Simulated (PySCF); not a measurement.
Single-point calculation of CuF

System: CuF, SMILES [F][Cu].
Method: CASSCF/def2-TZVP, RHF (PySCF 2.14.0).

The run did not end well. The geometry comes from this level: PBE0-D4/def2-TZVP.

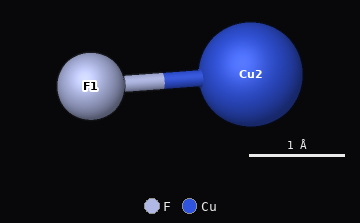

Fig. 1: The structure as given in the input (ball-and-stick view, seen at a tilt; atoms are numbered from 1 in the order of the input). Sticks mark near contacts. Bond lengths as drawn: Cu–F 1.76 Å.

Input file (run.py)
```python
# [F][Cu]
import numpy
from pyscf import gto, scf, mp, mcscf

system = gto.M(
    atom='F 0.751010 -0.268940 0.377080; Cu -0.751010 0.268940 -0.377080',
    spin=0,
    verbose=3,
    basis='def2-tzvp',
    max_memory=1860,
)

hf = system.RHF()
hf.conv_tol = 1e-10
hf.kernel()
if not hf.converged:
    hf = hf.newton().run(hf.mo_coeff, hf.mo_occ)

pt = mp.MP2(scf.addons.convert_to_uhf(hf)).run()
noons, natorbs = mcscf.addons.make_natural_orbitals(pt)
print('natural occupations', numpy.round(noons[:40], 4))
cas = mcscf.CASSCF(hf, 10, 10)
cas.fix_spin_(ss=0.0)
cas.natorb = True
cas.kernel(natorbs)
energy = cas.e_tot
print(f'total energy: {energy:.8f} hartree')
```

Launch command:
```bash
OMP_NUM_THREADS=1 python run.py
```

The program's output
```
converged SCF energy = -1738.41509709503
E(UMP2) = -1739.39451935787  E_corr = -0.979422262838233
E(SCS-UMP2) = -1739.31308928544  E_corr = -0.89799219041092
natural occupations [2.     1.9999 1.9999 1.9999 1.9999 1.9997 1.995  1.9917 1.9914 1.9914
 1.986  1.9697 1.9697 1.9658 1.9658 1.9641 1.9641 1.9628 1.9589 0.0415
 0.03   0.03   0.0285 0.0285 0.0221 0.0221 0.0215 0.0111 0.0089 0.0089
 0.0083 0.0058 0.0045 0.0045 0.0045 0.0045 0.004  0.0028 0.0027 0.0027]
CASSCF energy = -1738.63519251317
CASCI E = -1738.63519251317  E(CI) = -47.2202807769772  S^2 = 0.0000000
total energy: -1738.63519251 hartree
```

What the run reported

- outcome: not converged
- total energy: −1738.635193 hartree
- SCF energy: −1738.415097 hartree
- CASSCF energy: −1738.635193 hartree
- correlation energy: −0.220095 hartree
- basis functions: 76
- HOMO of the SCF reference: −11.86 eV
- LUMO of the SCF reference: 0.12 eV
- hardware: 1 thread of Arm Neoverse V2, 24 GiB of memory available, shared host
- wall time: 2.1 min
- peak memory: 0.24 GiB

The run did not converge. Its last values are not results.
